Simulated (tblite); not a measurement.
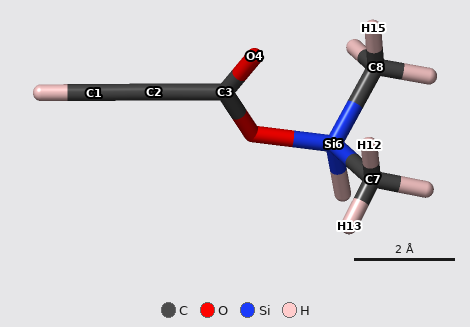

Figure 1. The structure as given in the input (stick view, seen at a tilt; atoms are numbered from 1 in the order of the input).

## Geometry relaxation of C5H8O2Si

The run: geometry relaxation of C5H8O2Si. Method and program: GFN2-xTB geometry optimisation, gas phase (tblite 0.8.0).

It belongs to a series of runs on one base structure; here: H on Si replaced by CH3.

## Input
```
{"job": {"kind": "relax", "xc": "GFN2-xTB", "basis": "xTB"}, "charge": 0, "multiplicity": 1}
C      4.130300     0.249900    -0.087400
C      2.932000     0.240900    -0.297000
C      1.523100     0.213500    -0.526400
O      1.060900     0.501200    -1.639000
O      0.816700    -0.132400     0.584200
Si    -0.845100    -0.240500     0.605400
C     -1.490600    -1.551700    -0.536900
C     -1.663600     1.395700     0.284700
H      5.177500     0.265100     0.089000
H     -1.211600    -0.644400     1.992500
H     -2.578300    -1.662400    -0.430400
H     -1.280200    -1.316100    -1.576600
H     -1.040800    -2.523100    -0.301000
H     -2.750900     1.305300     0.388000
H     -1.464900     1.752400    -0.732100
H     -1.322000     2.155800     0.993500
```

The first line tells a small driver script what to run in tblite; the rest is the geometry in Å.

Machine: 1 CPU thread, shared host.

Launch command:
```bash
OMP_NUM_THREADS=1 python <driver script> task.json out
```

## Output
```
step      E/eV     max force
  0    -669.58515    2.714
  1    -669.62257    4.190
  2    -669.70685    2.233
  3    -669.71814    1.844
  4    -669.74909    0.462
  5    -669.75796    0.442
  6    -669.77911    0.741
  7    -669.79808    0.747
  8    -669.81344    0.409
  9    -669.82279    0.247
 10    -669.82830    0.321
 11    -669.83157    0.259
 12    -669.83377    0.115
 13    -669.83488    0.107
 14    -669.83567    0.139
 15    -669.83650    0.126
 16    -669.83718    0.070
 17    -669.83753    0.057
 18    -669.83769    0.035
 19    -669.83782    0.043
 20    -669.83799    0.040
 21    -669.83815    0.030
 22    -669.83827    0.025
 23    -669.83836    0.026
 24    -669.83848    0.036
 25    -669.83864    0.047
 26    -669.83879    0.043
 27    -669.83891    0.026
 28    -669.83900    0.026
 29    -669.83907    0.022
 30    -669.83912    0.022
 31    -669.83915    0.016
 32    -669.83917    0.020
 33    -669.83920    0.021
 34    -669.83923    0.020
 35    -669.83926    0.024
 36    -669.83930    0.023
 37    -669.83934    0.017
 38    -669.83937    0.015
 39    -669.83938    0.008
```

## Trajectory as extended XYZ (Å, eV, eV/Å), 7 of the 40 frames kept, from step=0 to step=39
```
16
Properties=species:S:1:pos:R:3:forces:R:3 step=0 energy=-669.58515
C     4.1303    0.2499   -0.0874   -1.2360  -0.0030  -0.2130
C     2.9320    0.2409   -0.2970    1.8600  -0.1060   0.6220
C     1.5231    0.2135   -0.5264   -1.2540   0.4110  -1.3570
O     1.0609    0.5012   -1.6390    0.4730  -0.7330   2.5700
O     0.8167   -0.1324    0.5842    0.6600   0.3810  -1.3870
Si   -0.8451   -0.2405    0.6054   -0.2010  -0.2370   1.1530
C    -1.4906   -1.5517   -0.5369   -0.4240  -0.8510  -0.4450
C    -1.6636    1.3957    0.2847   -0.4510   0.8830  -0.3050
H     5.1775    0.2651    0.0890   -0.4160   0.0070  -0.1100
H    -1.2116   -0.6444    1.9925    0.5420   0.0950  -0.2570
H    -2.5783   -1.6624   -0.4304    0.4100   0.0310  -0.0720
H    -1.2802   -1.3161   -1.5766   -0.0120  -0.1160  -0.0410
H    -1.0408   -2.5231   -0.3010   -0.1340   0.1940  -0.1930
H    -2.7509    1.3053    0.3880    0.3280   0.0840  -0.0070
H    -1.4649    1.7524   -0.7321   -0.0340   0.0350   0.2740
H    -1.3220    2.1558    0.9935   -0.1110  -0.0740  -0.2310
16
Properties=species:S:1:pos:R:3:forces:R:3 step=6 energy=-669.77911
C     4.1294    0.2505   -0.0863   -0.2330  -0.0050  -0.0200
C     2.9424    0.2297   -0.2643    0.0040   0.0050   0.0180
C     1.5194    0.2196   -0.5289    0.0760  -0.2180   0.6830
O     1.0368    0.4833   -1.5879   -0.2010   0.1910  -0.6870
O     0.8146   -0.1237    0.5435   -0.0380  -0.0520   0.2260
Si   -0.8600   -0.2454    0.6306   -0.0060  -0.0070  -0.0310
C    -1.4956   -1.5739   -0.5503   -0.0140  -0.0540  -0.0470
C    -1.6735    1.4202    0.2775   -0.0270   0.0610   0.0010
H     5.1625    0.2658    0.0823    0.1500   0.0010   0.0190
H    -1.1411   -0.6450    2.0093    0.3650   0.0090   0.0560
H    -2.5710   -1.6716   -0.4418   -0.0040  -0.0690  -0.0670
H    -1.2807   -1.3307   -1.5873    0.0020  -0.0450  -0.0020
H    -1.0468   -2.5369   -0.3234   -0.0200  -0.0420  -0.0820
H    -2.7487    1.3234    0.3870   -0.0250   0.1070  -0.0280
H    -1.4643    1.7689   -0.7295   -0.0040   0.0420   0.0050
H    -1.3312    2.1747    0.9800   -0.0240   0.0760  -0.0430
16
Properties=species:S:1:pos:R:3:forces:R:3 step=13 energy=-669.83488
C     4.1087    0.2484   -0.0798   -0.0010  -0.0060   0.0120
C     2.9204    0.2221   -0.2421    0.0140  -0.0220   0.0580
C     1.4982    0.2062   -0.4946    0.0120   0.0190   0.0130
O     1.0297    0.4785   -1.5690   -0.1000  -0.0030  -0.0390
O     0.7957   -0.1312    0.5722   -0.0220   0.0070  -0.0490
Si   -0.8808   -0.2469    0.6282    0.0120   0.0110  -0.0270
C    -1.5010   -1.5916   -0.5632   -0.0120   0.0190   0.0000
C    -1.6832    1.4398    0.2757   -0.0100  -0.0140  -0.0100
H     5.1471    0.2667    0.0742    0.0320   0.0040   0.0010
H    -0.9705   -0.6406    2.0328    0.0270  -0.0030   0.0150
H    -2.5770   -1.7057   -0.4750   -0.0090  -0.0180  -0.0220
H    -1.2775   -1.3464   -1.5990    0.0050   0.0410   0.0150
H    -1.0518   -2.5607   -0.3571    0.0190   0.0470   0.0400
H    -2.7624    1.3745    0.3744   -0.0100   0.0160  -0.0070
H    -1.4640    1.7871   -0.7312    0.0140  -0.0400  -0.0110
H    -1.3391    2.2086    0.9640    0.0280  -0.0560   0.0120
16
Properties=species:S:1:pos:R:3:forces:R:3 step=20 energy=-669.83799
C     4.1059    0.2463   -0.0753   -0.0150   0.0000  -0.0010
C     2.9171    0.2210   -0.2384   -0.0030  -0.0030  -0.0090
C     1.4931    0.2071   -0.4972    0.0250   0.0150   0.0060
O     1.0202    0.4782   -1.5707   -0.0040  -0.0090   0.0090
O     0.7907   -0.1300    0.5691   -0.0110   0.0030  -0.0330
Si   -0.8852   -0.2475    0.6300    0.0170   0.0040  -0.0070
C    -1.5050   -1.5865   -0.5632    0.0040   0.0010   0.0040
C    -1.6859    1.4353    0.2728    0.0040  -0.0020   0.0040
H     5.1466    0.2668    0.0755   -0.0370  -0.0030   0.0050
H    -0.9507   -0.6401    2.0349   -0.0070  -0.0110   0.0380
H    -2.5802   -1.7130   -0.4844    0.0020  -0.0020  -0.0030
H    -1.2748   -1.3342   -1.5956    0.0060   0.0080   0.0060
H    -1.0444   -2.5474   -0.3481    0.0070  -0.0030  -0.0110
H    -2.7658    1.3829    0.3707    0.0020   0.0050  -0.0030
H    -1.4594    1.7758   -0.7348    0.0060  -0.0100   0.0030
H    -1.3298    2.1941    0.9650    0.0060   0.0080  -0.0080
16
Properties=species:S:1:pos:R:3:forces:R:3 step=26 energy=-669.83879
C     4.0978    0.2457   -0.0739    0.0090   0.0000   0.0040
C     2.9103    0.2212   -0.2428   -0.0020   0.0150  -0.0100
C     1.4884    0.2106   -0.5031   -0.0200  -0.0280  -0.0250
O     1.0159    0.4788   -1.5775   -0.0080   0.0080   0.0140
O     0.7876   -0.1294    0.5631   -0.0040   0.0070   0.0140
Si   -0.8856   -0.2502    0.6397   -0.0260  -0.0030   0.0080
C    -1.5029   -1.5843   -0.5607    0.0070  -0.0040   0.0010
C    -1.6835    1.4326    0.2741    0.0070   0.0020   0.0020
H     5.1365    0.2641    0.0824    0.0080  -0.0040   0.0080
H    -0.9477   -0.6436    2.0480    0.0040   0.0090  -0.0330
H    -2.5781   -1.7164   -0.4891    0.0090  -0.0010   0.0090
H    -1.2693   -1.3236   -1.5903    0.0050   0.0110   0.0030
H    -1.0375   -2.5443   -0.3524   -0.0020  -0.0100  -0.0040
H    -2.7641    1.3883    0.3684    0.0100  -0.0010   0.0100
H    -1.4529    1.7647   -0.7355    0.0070  -0.0110  -0.0020
H    -1.3226    2.1949    0.9600   -0.0050   0.0090   0.0000
16
Properties=species:S:1:pos:R:3:forces:R:3 step=32 energy=-669.83917
C     4.0933    0.2450   -0.0723   -0.0020  -0.0010   0.0020
C     2.9065    0.2231   -0.2477   -0.0030  -0.0020  -0.0040
C     1.4838    0.2095   -0.5069   -0.0080   0.0080  -0.0020
O     1.0086    0.4795   -1.5794   -0.0080  -0.0030  -0.0010
O     0.7854   -0.1286    0.5616    0.0140  -0.0050   0.0130
Si   -0.8875   -0.2511    0.6428    0.0040  -0.0020   0.0050
C    -1.5001   -1.5849   -0.5595    0.0000   0.0010  -0.0020
C    -1.6809    1.4327    0.2754    0.0000   0.0000  -0.0020
H     5.1316    0.2620    0.0884    0.0000   0.0000   0.0040
H    -0.9453   -0.6440    2.0496   -0.0010   0.0010  -0.0030
H    -2.5749   -1.7189   -0.4890    0.0000  -0.0010   0.0000
H    -1.2650   -1.3155   -1.5866   -0.0030  -0.0050  -0.0050
H    -1.0342   -2.5459   -0.3567    0.0050   0.0040  -0.0010
H    -2.7613    1.3911    0.3699   -0.0010   0.0010   0.0020
H    -1.4477    1.7563   -0.7363   -0.0030   0.0070  -0.0020
H    -1.3197    2.1986    0.9572    0.0050  -0.0010  -0.0030
16
Properties=species:S:1:pos:R:3:forces:R:3 step=39 energy=-669.83938
C     4.0887    0.2437   -0.0697   -0.0030   0.0010  -0.0030
C     2.9035    0.2248   -0.2554   -0.0020  -0.0030   0.0020
C     1.4797    0.2097   -0.5083   -0.0010   0.0040   0.0070
O     0.9957    0.4779   -1.5772    0.0020  -0.0020  -0.0030
O     0.7892   -0.1291    0.5655   -0.0070  -0.0020  -0.0030
Si   -0.8849   -0.2512    0.6434   -0.0010   0.0020  -0.0050
C    -1.4973   -1.5842   -0.5603    0.0020  -0.0010  -0.0020
C    -1.6782    1.4327    0.2745    0.0020   0.0040   0.0000
H     5.1265    0.2601    0.0952   -0.0020   0.0000   0.0010
H    -0.9451   -0.6440    2.0499   -0.0010   0.0000   0.0010
H    -2.5716   -1.7211   -0.4878    0.0030   0.0000   0.0030
H    -1.2653   -1.3141   -1.5879   -0.0020   0.0010  -0.0020
H    -1.0284   -2.5443   -0.3598    0.0040   0.0000   0.0010
H    -2.7585    1.3929    0.3727    0.0030  -0.0030   0.0000
H    -1.4476    1.7558   -0.7381   -0.0040  -0.0010  -0.0030
H    -1.3140    2.1993    0.9537    0.0060   0.0000   0.0030
```

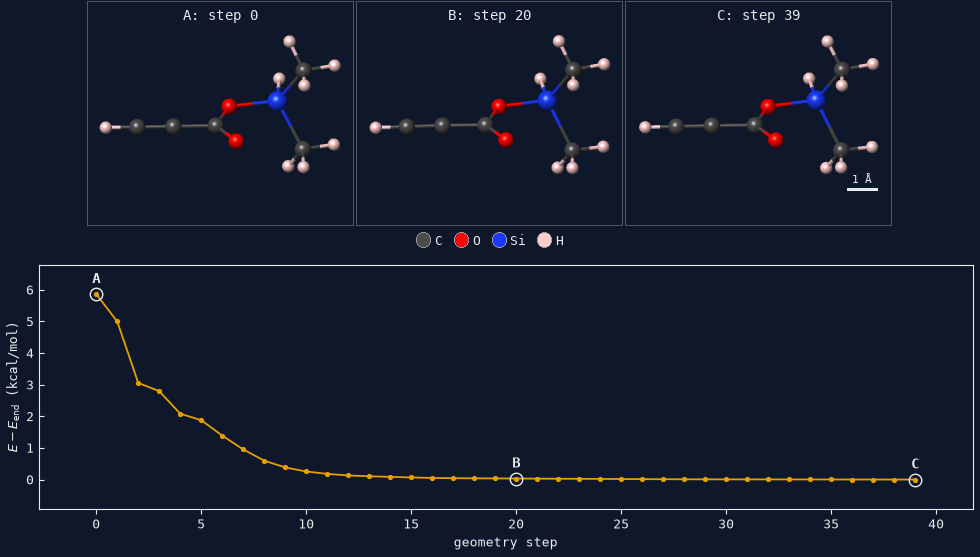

Figure 2. Frames of the relaxation (ball-and-stick view, seen at a tilt) above the curves, on which the letters mark them (steps are counted from 0).

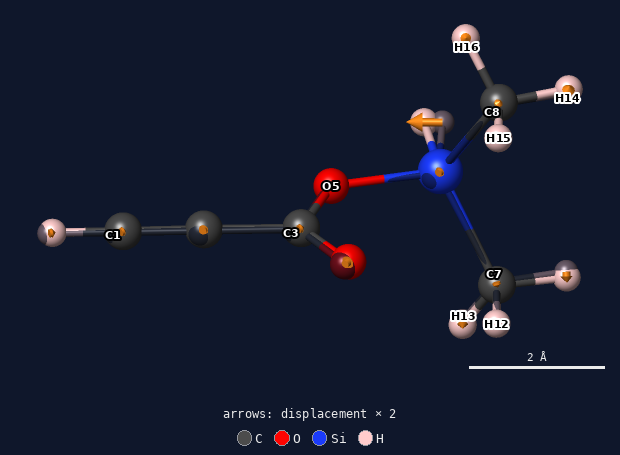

Figure 3. Start (faint) and end (solid) with the displacements as orange arrows, magnified 2 times (ball-and-stick view, seen at a tilt). The two geometries are laid on each other by the best rigid fit. H10 moves most after the best rigid fit: 0.27 Å. By element the largest moves are H 0.27 Å, O 0.09 Å, Si 0.06 Å, C 0.05 Å. Among the contacts that change: Si6–C7 1.855 → 1.898 Å, Si6–C8 1.857 → 1.898 Å, C3–O5 1.361 → 1.321 Å, C3–O4 1.239 → 1.204 Å. Among the angles that change: O5–Si6–H10 105.9° → 96.0°, C7–Si6–H10 107.2° → 114.1°, C2–C3–O4 120.5° → 123.3°. The energy falls by 5.86 kcal/mol in 39 geometry steps. Largest force component: 2.6 eV/Å at the start, 0.007 eV/Å at the end. (Atoms are counted from 1 in the order of the input.)

## Key numbers

| quantity | value |
| --- | --- |
| outcome | converged |
| total energy | −669.8394 eV |
| peak memory | 0.18 GiB |

The GFN2-xTB geometry optimisation behind this (16 atoms in its input) took 0.28 s on one thread of Arm Neoverse V1. The machine was shared, so the time is rough.
